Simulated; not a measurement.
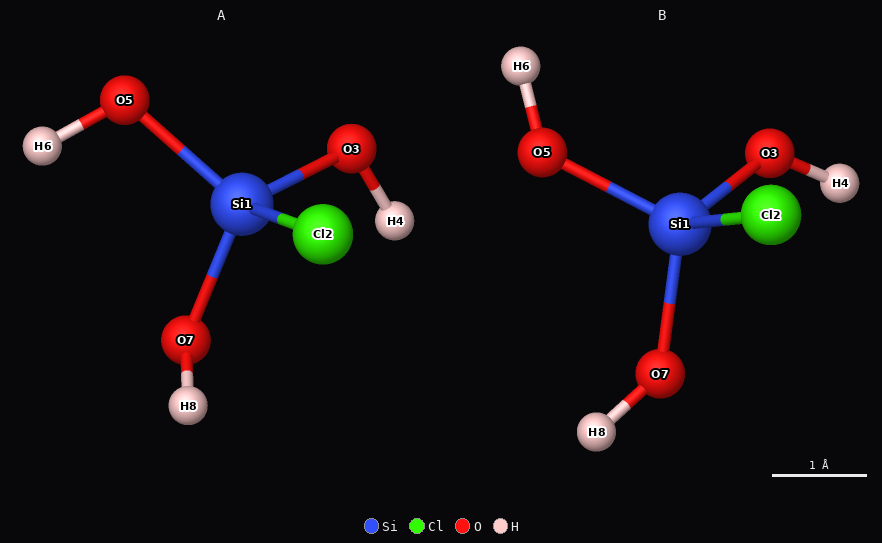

Two geometries of SiH$_{3}$O$_{3}$Cl, drawn at one scale. One is the start of a relaxation, the other its converged end. The picture is a ball-and-stick view, seen at a tilt.

Level of theory: RKS BHLYP-D4/6-31G. Set-up: no spin polarisation; force threshold 0.02 eV/Å; at most 40 steps.

**Which geometry has the lower energy?**

Structure B is the relaxed one. The run prepares the start of a later molecular dynamics calculation, from a guessed geometry. The energy falls by 0.713 eV in 21 accepted moves (24 points after the start). The largest force component goes from 2.5 to 0.00051 eV/Å. The line search rejected the trial steps at points 14, 16, 20 of the run, counted from 0. The forces were under the threshold at step 13 (counted from 0), but the run went on from there. The atom that moves furthest after the best rigid fit is H6 (0.95 Å). By element the largest moves are H 0.95 Å, O 0.61 Å, Cl 0.23 Å, Si 0.22 Å. Some distances before and after: O3–H4 1.010 → 0.954 Å, Si1–Cl2 2.130 → 2.150 Å, Si1–O3 1.680 → 1.661 Å. Bond angles that change, for instance: Si1–O3–H4 109.5° → 130.9°, Si1–O5–H6 109.5° → 130.8°. Among other motions, groups turn about Si1–O5 by about 180°, Si1–O7 by about 75°. Cost: 73 s on 1 thread of Arm Neoverse V2 (shared host), peak memory 0.13 GiB.

Limits of the set-up: the basis has no polarisation functions, which atoms past neon need.
